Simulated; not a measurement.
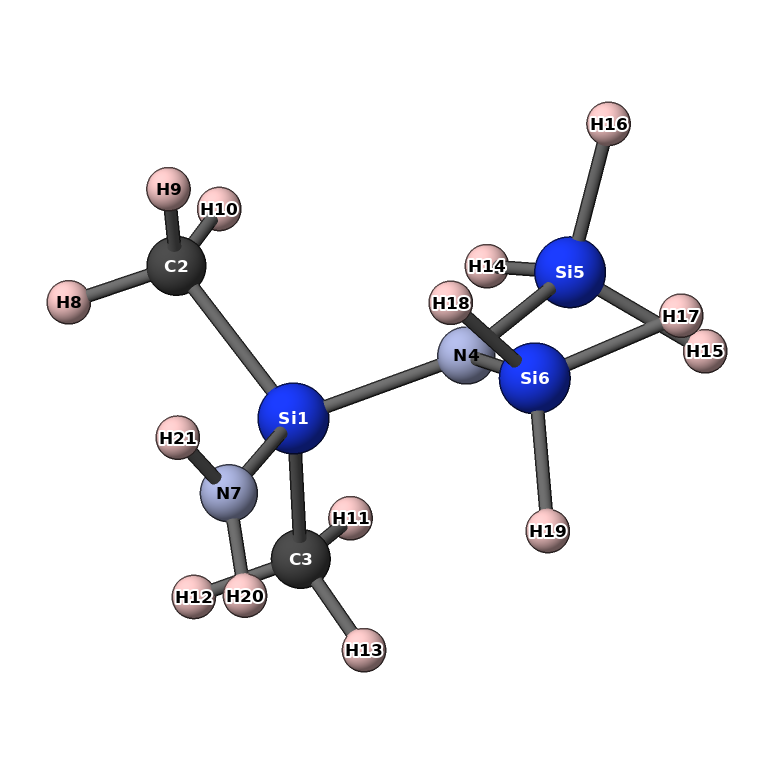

The questions are on Mulliken charges. The computed structure is the end point of a PBE0-D4/def2-TZVP optimisation. Level of theory: RKS PBE0-D4/def2-TZVP.

Q: Which atom carries the highest charge (most positive or least negative)?

A: Si1 (0.41 e).

Q: And the lowest?

A: N7 (−0.65 e).

List the Mulliken charges.

```
atom  value (e)
 Si1       0.41
  C2      −0.46
  C3      −0.46
  N4      −0.25
 Si5       0.15
 Si6       0.18
  N7      −0.65
  H8       0.14
  H9       0.14
 H10       0.14
 H11       0.14
 H12       0.14
 H13       0.14
 H14      −0.03
 H15      −0.03
 H16      −0.03
 H17      −0.03
 H18      −0.05
 H19      −0.05
 H20       0.24
 H21       0.24
```

Mulliken values depend strongly on the basis set and can even reverse the polarity of a bond.

Run time: the PBE0-D4/def2-TZVP vibrational analysis behind this (21 atoms in its input) took 4.7 min on one NVIDIA H100 GPU, with 4 threads of AMD EPYC 7R13. The host and GPU were shared, and the program was a development build.
